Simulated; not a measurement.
# Where in k electrons pass: Zn/BeO/Zn

Electrons pass Zn/BeO/Zn along the stacking direction (PBE). Each point is one wave vector in the plane, which is kept on the way through; one spin is counted, at the Fermi level. The mesh has 18 × 18 points. The parts are Zn hcp (0001), BeO zinc blende (111) and Zn hcp (0001). To fit on one net, parts of the stack are strained in the plane by up to 1.5 %. The barrier has eight atomic layers.

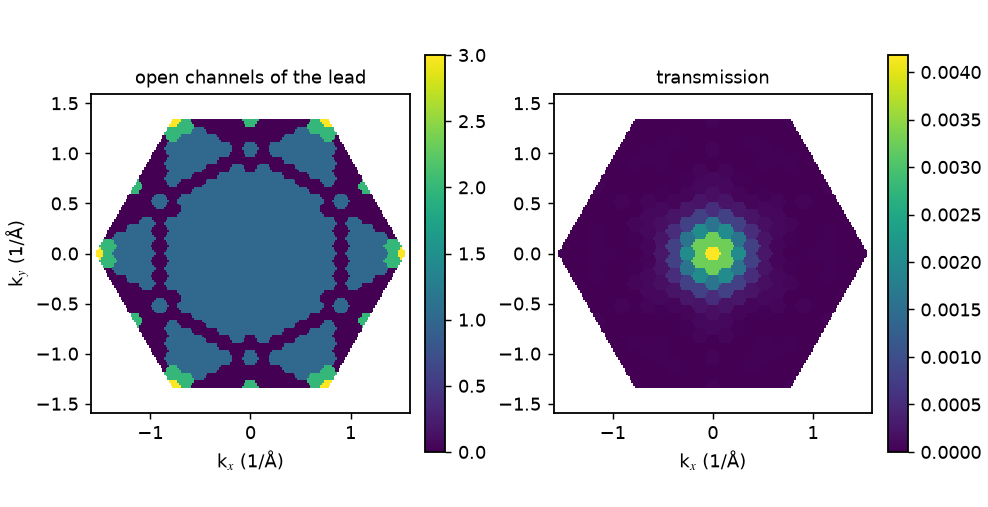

Averaged over the zone the lead offers 0.73 channels a cell and 0.00021 passes, 0.029 %. Over 33 % of the zone the lead has no channel at this energy, so nothing can pass there. PBE makes the gap of a barrier too small, which as a rule lets too much through.

Unless a measurement is named, the values are calculated.

The run (SCF, transmission and DOS, PBE, Be2Zn11O2, 30 atoms, k-mesh 12×12×1, cutoff 420 eV) took 2.6 min on 4 threads of Arm Neoverse V2, shared host.
